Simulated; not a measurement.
# Infrared and Raman spectrum of BeH₂ from first principles

BeH₂, tetragonal, space group P4₂/nmc (No. 137), a = 2.387 Å and c = 8.237 Å. The modes were computed with PBEsol by linear response (a plane-wave cutoff of 420 eV and 12 × 12 × 8 k-points), at the computed lattice constants. Each line is drawn with a width of 10 cm⁻¹, chosen for the plot; the lines are those of transverse modes, and the longitudinal ones of polar modes lie higher.

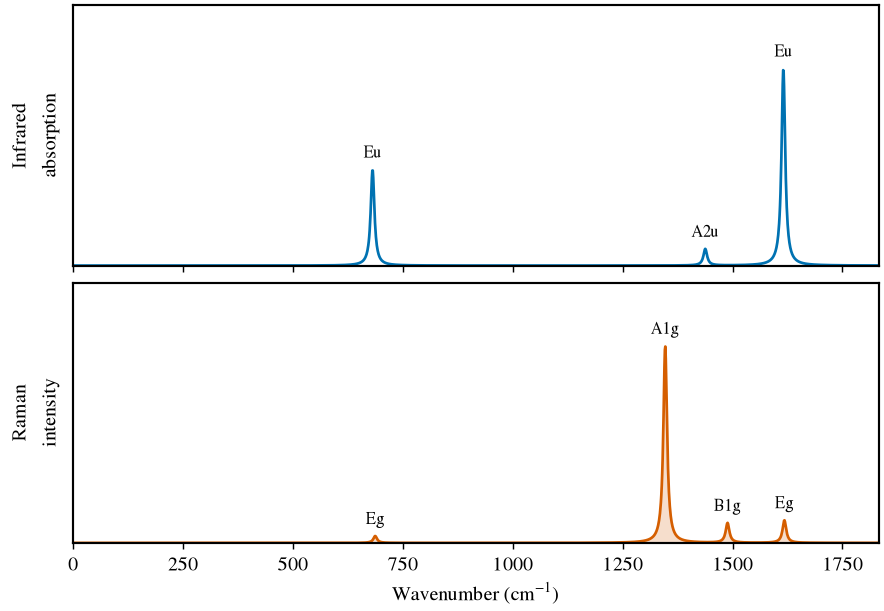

The primitive cell has six atoms, so there are 15 optical modes at the zone centre; they fall on ten frequencies. In the infrared spectrum the Eu mode at 1615.6 cm⁻¹ stands out. In the Raman spectrum the A1g mode at 1347.0 cm⁻¹ stands out. The crystal has a centre of inversion, so no mode shows in both spectra. The modes at 54, 80 and 1345 cm⁻¹ have next to no strength in either spectrum.

This is a hypothetical crystal: its structure was drawn up for calculations, not measured.

Cost of the run (DFPT phonons and Raman tensors, PBEsol, BeH2, 6 atoms, k-mesh 12×12×8, cutoff 420 eV): 56 s of wall time on 4 threads of Arm Neoverse V2, shared host.
